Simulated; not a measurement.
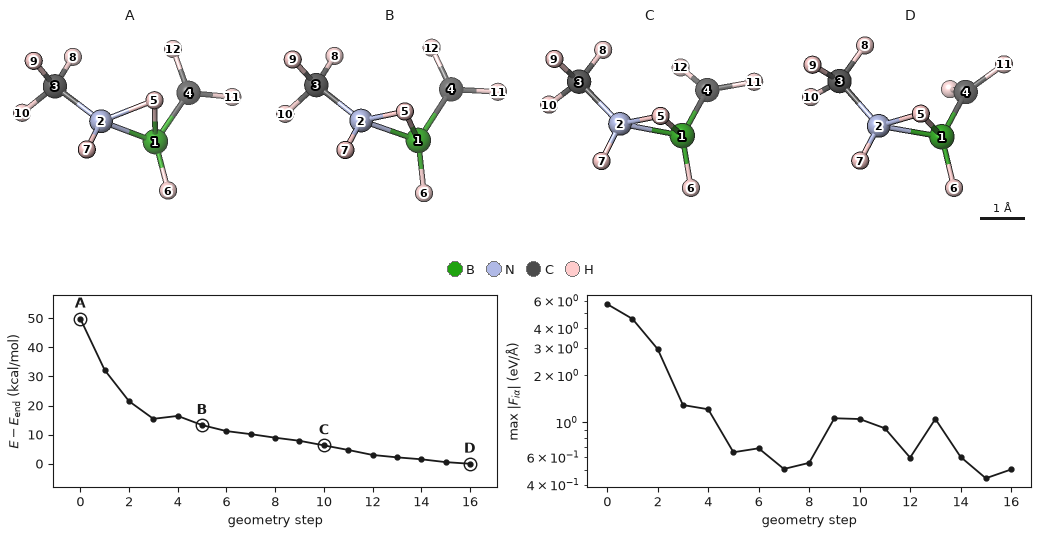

Frames of a saddle-point search of C2H8BN (multiplicity 3), marked on the history of the run. The picture is a ball-and-stick view, seen at a tilt.

Level of theory: UKS PBE0-D4/def2-SVP.

The input:
```yaml
crystal:
  periodic: [false, false, false]
  atoms:
    - {symbol: B, position_ang: [0.192900, -0.374100, 1.110400]}
    - {symbol: N, position_ang: [0.024700, 0.861400, 0.151500]}
    - {symbol: C, position_ang: [-0.834000, 0.873900, -1.011700]}
    - {symbol: C, position_ang: [0.710400, -1.534700, 0.403100]}
    - {symbol: H, position_ang: [1.090600, 0.062300, 0.210400]}
    - {symbol: H, position_ang: [0.117200, -0.170100, 2.261100]}
    - {symbol: H, position_ang: [0.078200, 1.763700, 0.600200]}
    - {symbol: H, position_ang: [-0.848300, -0.121000, -1.449800]}
    - {symbol: H, position_ang: [-0.471800, 1.581500, -1.764300]}
    - {symbol: H, position_ang: [-1.865000, 1.142500, -0.753800]}
    - {symbol: H, position_ang: [1.121500, -2.395300, 0.910500]}
    - {symbol: H, position_ang: [0.683500, -1.690100, -0.667600]}
basis:
  gaussian: {orbitals: def2-SVP}
magnetization: {spin_polarized: true, initial_magnetization: 2}
hamiltonian: {xc: pbe0, dispersion: d4}
saddle:
  max_steps: 30
  mode_guess:
    - [0.0202, -0.2160, 0.1206]
    - [0.2202, -0.1210, -0.0637]
    - [0.0525, -0.0333, -0.0119]
    - [-0.0691, -0.1402, 0.0924]
    - [-0.3527, 0.7476, -0.2990]
    - [-0.0458, 0.0094, 0.0390]
    - [0.0785, -0.0883, -0.0140]
    - [-0.0021, -0.0223, -0.0050]
    - [0.0107, -0.0068, 0.0029]
    - [0.0755, -0.0166, 0.0672]
    - [-0.0614, -0.1399, 0.0224]
    - [0.0735, 0.0274, 0.0492]
```

Command:
```bash
dft run in.yaml --threads 4 --pin off --events-out ev --progress --plain --max-ram 9574MiB
```

### What happens along the run?

The run was cut off at its time limit before the relaxation converged, so the last structure is only a point on the way. The input was poor on purpose: wrong multiplicity. The atom that moves furthest after the best rigid fit is H12 (1.53 Å). By element the largest moves are H 1.53 Å, B 0.32 Å, C 0.28 Å, N 0.12 Å. Some distances before and after: B1–H5 1.344 → 1.452 Å, B1–C4 1.454 → 1.563 Å, N2–H5 1.333 → 1.231 Å, B1–H6 1.171 → 1.217 Å. Among the angles between lasting bonds that change: C4–B1–H5 72.3° → 116.6°, H5–B1–H6 130.1° → 116.5°, H5–N2–H7 118.3° → 105.9°. Over 16 geometry steps the energy falls by 49.9 kcal/mol. Largest force component: 5.7 eV/Å at the start, 0.5 eV/Å at the end. From step 0 to 5: H5 moves most (0.61 Å), energy −36.6 kcal/mol. From step 5 to 10: H12 moves most (0.74 Å), energy −6.96 kcal/mol. From step 10 to 16: H12 moves most (0.61 Å), energy −6.32 kcal/mol.

```json
{"step": "0", "E − E(0), kcal/mol": "0.00", "largest force component, eV/Å": "5.7021"}
{"step": "1", "E − E(0), kcal/mol": "-17.65", "largest force component, eV/Å": "4.5886"}
{"step": "2", "E − E(0), kcal/mol": "-28.37", "largest force component, eV/Å": "2.9416"}
{"step": "3", "E − E(0), kcal/mol": "-34.43", "largest force component, eV/Å": "1.2913"}
{"step": "4", "E − E(0), kcal/mol": "-33.43", "largest force component, eV/Å": "1.2134"}
{"step": "5", "E − E(0), kcal/mol": "-36.58", "largest force component, eV/Å": "0.6444"}
{"step": "6", "E − E(0), kcal/mol": "-38.64", "largest force component, eV/Å": "0.6831"}
{"step": "7", "E − E(0), kcal/mol": "-39.69", "largest force component, eV/Å": "0.5039"}
{"step": "8", "E − E(0), kcal/mol": "-40.92", "largest force component, eV/Å": "0.5514"}
{"step": "9", "E − E(0), kcal/mol": "-41.98", "largest force component, eV/Å": "1.0630"}
{"step": "10", "E − E(0), kcal/mol": "-43.55", "largest force component, eV/Å": "1.0510"}
{"step": "11", "E − E(0), kcal/mol": "-45.13", "largest force component, eV/Å": "0.9172"}
{"step": "12", "E − E(0), kcal/mol": "-46.84", "largest force component, eV/Å": "0.5955"}
{"step": "13", "E − E(0), kcal/mol": "-47.67", "largest force component, eV/Å": "1.0527"}
{"step": "14", "E − E(0), kcal/mol": "-48.33", "largest force component, eV/Å": "0.6020"}
{"step": "15", "E − E(0), kcal/mol": "-49.30", "largest force component, eV/Å": "0.4395"}
{"step": "16", "E − E(0), kcal/mol": "-49.87", "largest force component, eV/Å": "0.5000"}
```

Time and hardware: the run behind this (12 atoms in its input) was stopped at its time limit after 2.5 min of wall time on 4 threads of Intel Xeon at 2.5 GHz. The host was shared with other jobs. The program was a development build.
